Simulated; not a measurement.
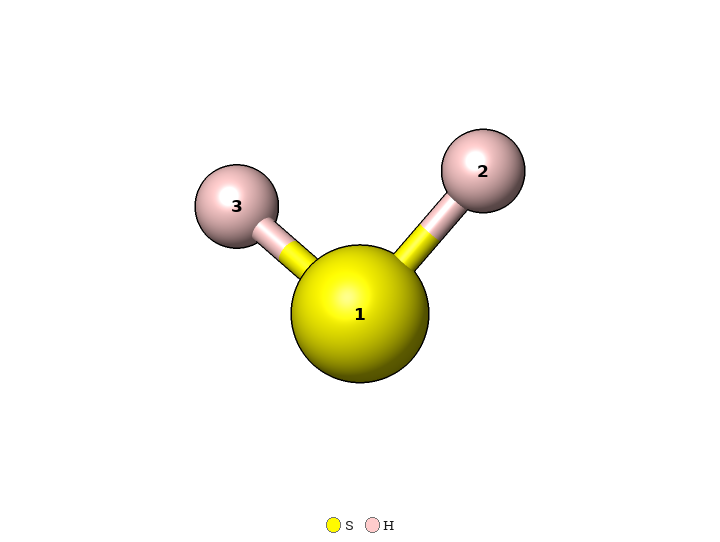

Numbered structure. The geometry was computed by an optimisation with PBE0-D4/def2-TZVP. No frequency run is at hand to confirm it as a minimum.

What are the angles H2–S1–H3?

| angle | degrees |
| --- | --- |
| H2–S1–H3 | 92.3 |

The PBE0-D4/def2-TZVP relaxation behind this (3 atoms in its input) took 0.65 s of wall time on 4 threads of Intel Xeon Platinum 8488C. The host was shared, and the program was a development build.
